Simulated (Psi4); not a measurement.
**CAM-B3LYP/cc-pVDZ (density fitting with cc-pvtz-jkfit, sweep point 4) run of C2H8OSi (SMILES CC[SiH2]O)**

What is the vertical ionisation energy of C2H8OSi at CAM-B3LYP/cc-pVDZ (density fitting with cc-pvtz-jkfit, sweep point 4)? Input form: a Python script.

Program for the calculation: Psi4 1.11.

2 further runs of the same task are left out: 2 set aside as unsound or not needed.

## (1) The system as given

C2H8OSi: 12 atoms, total charge 0, spin state singlet. SMILES: `CC[SiH2]O`. The coordinates come from a PBE0-D4/def2-TZVP relaxation. This is one conformer, not always the lowest.

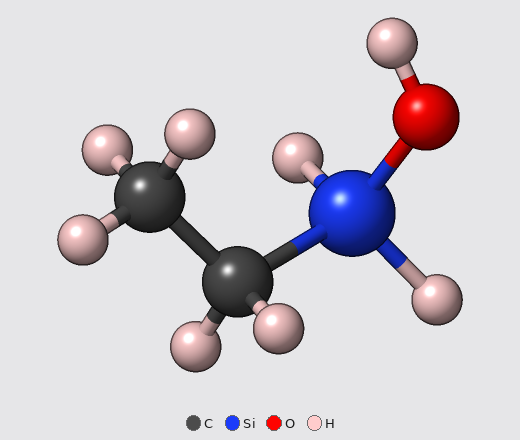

Viewed from a chosen angle; carbon dark grey, silicon blue, oxygen red, hydrogen pink.

## (2) A single-point energy at CAM-B3LYP/cc-pVDZ (density fitting with cc-pvtz-jkfit, sweep point 4)

Input file run.py:

```python
import psi4

psi4.set_memory(1600000000)
psi4.set_num_threads(1)
psi4.set_output_file('c2h8osi.out', False)

molecule = psi4.geometry("""
0 1
C     -2.76277959    -0.59545270    -0.24642029
C     -0.36490611    -1.12476499     1.26725034
Si     2.54753979     0.26116015    -0.16742973
O      2.37727546     3.36881476    -0.43388112
H     -2.61670376    -1.32526493    -2.17469682
H     -3.13524461     1.43297932    -0.37548858
H     -4.42460475    -1.46510466     0.61756250
H     -0.55198900    -0.39854324     3.19684969
H     -0.05877048    -3.16680304     1.44979788
H      2.94003590    -0.89478532    -2.71270185
H      4.78214093    -0.23602679     1.45338836
H      1.41370411     4.03947856    -1.81016865
units au
symmetry c1
""")

options = {'puream': True, 'scf_type': 'df', 'dft_radial_points': 99, 'dft_spherical_points': 590, 'df_basis_scf': 'cc-pvtz-jkfit'}
psi4.set_options(options)

energy_value = psi4.energy('cam-b3lyp/cc-pVDZ', molecule=molecule)
print('E =', round(energy_value, 9))
```

On the command line:

```bash
python run.py
```

c2h8osi.out:

```text
[...]
  Running in c1 symmetry.
[...]
  Nuclear repulsion =  176.424078339710434
[...]
  Multiplicity = 1
[...]
  Nalpha       = 21
  Nbeta        = 21
[...]
    Number of basis functions: 100
[...]
   @DF-RKS iter   1:  -445.39569723857932   -3.81955e-01   8.16151e-03 ADIIS/DIIS
[...]
   @DF-RKS iter   8:  -445.70504732630172   -7.42452e-08   7.50718e-07 DIIS
[...]
    Orbital Energies [Eh]
    ---------------------
    Doubly Occupied:
       1A    -66.222846     2A    -19.205140     3A    -10.257354
       4A    -10.243859     5A     -5.368340     6A     -3.728958
       7A     -3.726614     8A     -3.725814     9A     -1.076399
      10A     -0.841869    11A     -0.702135    12A     -0.620856
      13A     -0.534541    14A     -0.511803    15A     -0.483209
      16A     -0.450052    17A     -0.425146    18A     -0.415232
      19A     -0.407202    20A     -0.373315    21A     -0.339240
[...]
  @DF-RKS Final Energy:  -445.70504732630172
   => Energetics <=
    Nuclear Repulsion Energy =            176.4240783397104337
    One-Electron Energy =                -962.9248460840641428
    Two-Electron Energy =                 372.8917936568284972
    DFT Exchange-Correlation Energy =     -32.0960732387765404
    Empirical Dispersion Energy =           0.0000000000000000
    VV10 Nonlocal Energy =                  0.0000000000000000
    Total Energy =                       -445.7050473263017238
[...]
 Multipole Moments:
 ------------------------------------------------------------------------------------
     Multipole            Electronic (a.u.)      Nuclear  (a.u.)        Total (a.u.)
 ------------------------------------------------------------------------------------
 L = 1.  Multiply by 2.5417464519 to convert [e a0] to [Debye]
 Dipole X            :          3.9111210           -4.4557490           -0.5446280
 Dipole Y            :          2.8770309           -3.0051931           -0.1281622
 Dipole Z            :         -0.0857884           -0.1933932           -0.2791816
 Magnitude           :                                                    0.6252900
[...]
```

The script printed:

```text
E = -445.705047326
```

Wall time 38 s (1 thread of Intel Xeon Platinum 8259CL at 2.50GHz (Skylake/Cascade Lake), shared host); peak memory 1.2 GiB.

## (3) The doublet cation, same level

Input file c2h8osi.py:

```python
import psi4

psi4.set_memory(1600000000)
psi4.set_num_threads(1)
psi4.set_output_file('psi4.out', False)

geom = psi4.geometry("""
1 2
C     -2.76277959    -0.59545270    -0.24642029
C     -0.36490611    -1.12476499     1.26725034
Si     2.54753979     0.26116015    -0.16742973
O      2.37727546     3.36881476    -0.43388112
H     -2.61670376    -1.32526493    -2.17469682
H     -3.13524461     1.43297932    -0.37548858
H     -4.42460475    -1.46510466     0.61756250
H     -0.55198900    -0.39854324     3.19684969
H     -0.05877048    -3.16680304     1.44979788
H      2.94003590    -0.89478532    -2.71270185
H      4.78214093    -0.23602679     1.45338836
H      1.41370411     4.03947856    -1.81016865
units au
symmetry c1
""")

options = {'basis': 'cc-pVDZ', 'reference': 'uks', 'puream': True, 'scf_type': 'df', 'dft_radial_points': 99, 'dft_spherical_points': 590, 'df_basis_scf': 'cc-pvtz-jkfit', 'maxiter': 100}
psi4.set_options(options)

e, wfn = psi4.energy("CAM-B3LYP", return_wfn=True)
print(f'total energy {e:.8f} hartree = {e * 27.211386:.5f} eV')
```

On the command line:

```bash
python c2h8osi.py
```

psi4.out:

```text
[...]
  Running in c1 symmetry.
[...]
  Nuclear repulsion =  176.424078339710434
[...]
  Multiplicity = 2
[...]
  Nalpha       = 21
  Nbeta        = 20
[...]
    Number of basis functions: 100
[...]
   @DF-UKS iter   1:  -445.00015569951358    1.35864e-02   7.73340e-03 ADIIS/DIIS
[...]
   @DF-UKS iter  16:  -445.33058739752857   -3.09474e-08   5.36098e-07 DIIS
[...]
   @S^2 Observed:                7.579834790E-01
[...]
    Orbital Energies [Eh]
    ---------------------
    Alpha Occupied:
       1A    -66.474426     2A    -19.474960     3A    -10.520275
       4A    -10.468034     5A     -5.620420     6A     -3.981876
       7A     -3.979599     8A     -3.976250     9A     -1.335200
      10A     -1.086975    11A     -0.938556    12A     -0.863552
      13A     -0.779252    14A     -0.747920    15A     -0.714985
      16A     -0.687707    17A     -0.672363    18A     -0.651250
      19A     -0.632497    20A     -0.606261    21A     -0.605090
    Alpha Virtual:
      22A     -0.135484    23A     -0.095023    24A     -0.071580
      25A     -0.054243    26A     -0.045265    27A     -0.033104
[...]
  @DF-UKS Final Energy:  -445.33058739752857
   => Energetics <=
    Nuclear Repulsion Energy =            176.4240783397104337
    One-Electron Energy =                -952.8363623574099392
    Two-Electron Energy =                 362.9537811085837120
    DFT Exchange-Correlation Energy =     -31.8720844884128454
    Empirical Dispersion Energy =           0.0000000000000000
    VV10 Nonlocal Energy =                  0.0000000000000000
    Total Energy =                       -445.3305873975285749
[...]
 Multipole Moments:
 ------------------------------------------------------------------------------------
     Multipole            Electronic (a.u.)      Nuclear  (a.u.)        Total (a.u.)
 ------------------------------------------------------------------------------------
 L = 1.  Multiply by 2.5417464519 to convert [e a0] to [Debye]
 Dipole X            :          3.7716716           -4.4557490           -0.6840775
 Dipole Y            :          2.4397219           -3.0051931           -0.5654711
 Dipole Z            :          0.0227135           -0.1933932           -0.1706798
 Magnitude           :                                                    0.9037982
[...]
```

Standard output:

```text
total energy -445.33058740 hartree = -12118.06251 eV
```

Run time: 100 s. Hardware: 1 thread of Intel Xeon Platinum 8259CL at 2.50GHz (Skylake/Cascade Lake), shared host; peak memory 1.2 GiB.

## (4) Outcome

Level: CAM-B3LYP/cc-pVDZ (density fitting with cc-pvtz-jkfit, sweep point 4).

```
                                          quantity          value
                     singlet C2H8OSi: total energy  -445.70505 Eh
                    singlet C2H8OSi: dipole moment         1.59 D
                      singlet C2H8OSi: HOMO energy       -9.23 eV
                      singlet C2H8OSi: LUMO energy        1.95 eV
                    singlet C2H8OSi: HOMO–LUMO gap       11.18 eV
                      doublet cation: total energy  -445.33059 Eh
doublet cation: HOMO energy (highest over α and β)      -16.05 eV
 doublet cation: LUMO energy (lowest over α and β)      -11.15 eV
                              doublet cation: ⟨S²⟩          0.758
vertical ionisation energy (to the doublet cation)      10.190 eV
```

What this shows: Removing an electron at fixed nuclei costs 10.19 eV (235 kcal/mol). −ε(HOMO) before ionisation, 9.23 eV, is 0.96 eV below this ionisation energy.
